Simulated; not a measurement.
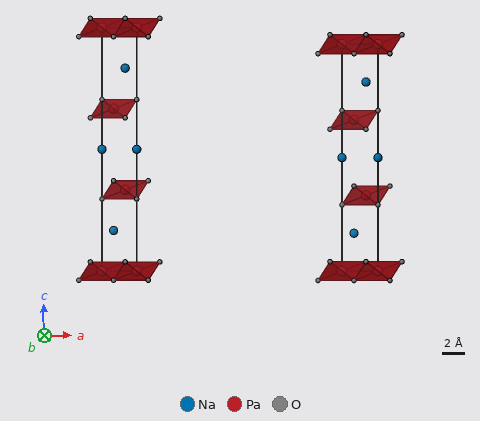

Two geometries of crystalline NaPaO2 (built on the NaFeO2 type) (coarse preliminary run), drawn at one scale. One is the start of a relaxation, the other its converged end. A polyhedral model of the conventional cell (3 times the calculation's cell), seen along the b axis. Lengths and directions refer to the drawn axes.

The calculation used an electronic-structure code, DFT PBEsol, scalar-relativistic, plane waves, PAW. Set-up: plane-wave cutoff 420 eV; k-point mesh 6 × 6 × 6; occupations gaussian; smearing width 0.05 eV; collinear spin; cell relaxed at fixed volume; force threshold 0.04 eV/Å; at most 40 steps.

> Which of the two is the end point?

The left one is the relaxed one. Case: volume 21.249 Å^3/atom. The energy falls by 63.6 meV per atom in 3 accepted moves (4 points after the start). Largest force component: 0.73 eV/Å at the start, 0.0046 eV/Å at the end. The pressure goes from −7.83 to −0.02 GPa. The SCF was repeated once at an unchanged geometry on a basis and grid sized afresh for the cell, which shifted the energy by 2.6 meV per atom at most. The largest moves relative to the cell, 0.087 Å, are those of O atoms. Na and Pa stay in place. The drawn cell changes at constant volume: a = b 3.778 → 3.647 Å (−3.5 %), c 20.628 → 22.143 Å (+7.3 %). Near-neighbour distances that change, for instance: O–Pa 2.343 → 2.264 Å. The space group stays R-3m (No. 166). The run took about 70 core-seconds on a shared host.
